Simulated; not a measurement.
# States layer by layer in C/Ni(100)

The density of states of C/Ni(100), projected onto the atoms of each layer (PBE, 6 × 6 k-points in the plane). Symbols along the top name the layers, the dashed line is the Fermi level. The brightest or darkest 1 % of values share one colour.

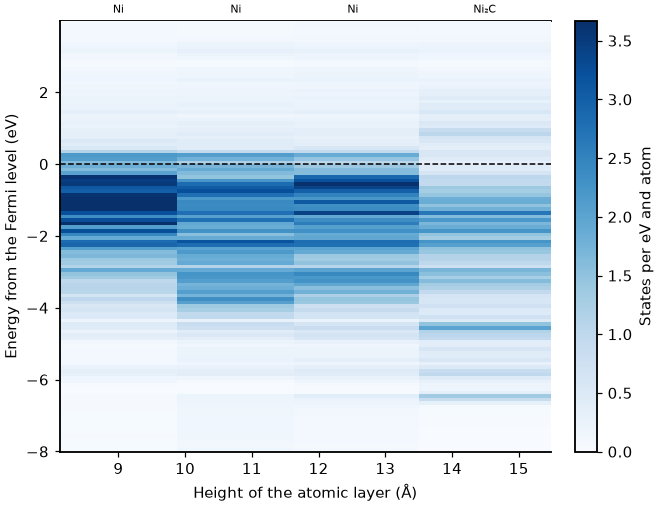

Within 1 eV of the Fermi level the Ni layer at 9.0 Å has the most states, 1.95 per eV and atom, and the Ni₂C layer at 14.5 Å the fewest, 0.81. There is one C atom to 12.4 Å² of surface. C sits on the upper face alone, in hollows; whether it would rather sit elsewhere isn't told here. The lower face is bare.

Values given without a source come from calculations.

Run time: 12 min on 4 threads of Arm Neoverse V1, shared host (relaxation of atoms and DOS, PBE, spin-polarised, Ni8C, 18 atoms, k-mesh 6×6×1, cutoff 420 eV).
